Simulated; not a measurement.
# How the atoms sit in MgO

MgO (space group P6₃mc, No. 186), a = 3.274 Å and c = 4.908 Å. This is the relaxed structure, by LDA.

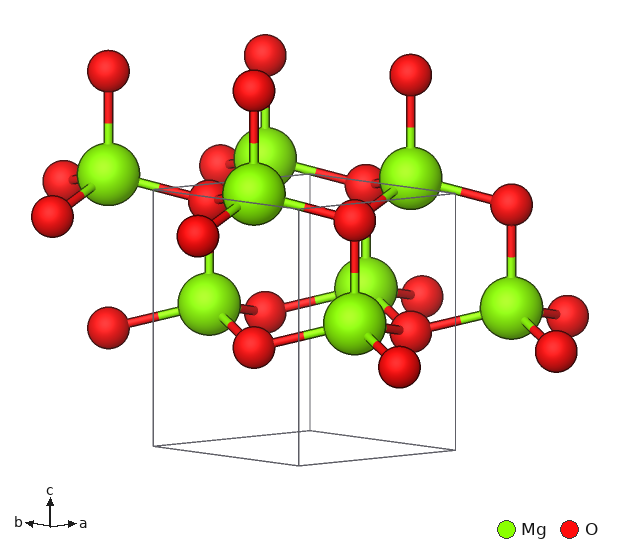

Thin lines mark the conventional cell. Atoms beyond the cell are drawn where they complete the neighbours of those inside.

## Questions

1. How many O atoms surround each Mg, and how are they arranged?
2. And seen from O: to which atoms is it bound?
3. Which formula do these two numbers give?

## Answers

1. Four O, at the corners of a tetrahedron, 1.95–1.97 Å away.
2. To four Mg.
3. Each Mg has 4 bonds to O and each O has 4 to Mg, so there is 4/4 = 1 O for each Mg: MgO.

This arrangement was built for the calculation; it isn't taken from a measured crystal.

Measured cost: 36 s on 4 threads of Arm Neoverse V1, shared host (cell relaxation, LDA, MgO, 8 atoms, k-mesh 8×5×5, cutoff 420 eV).
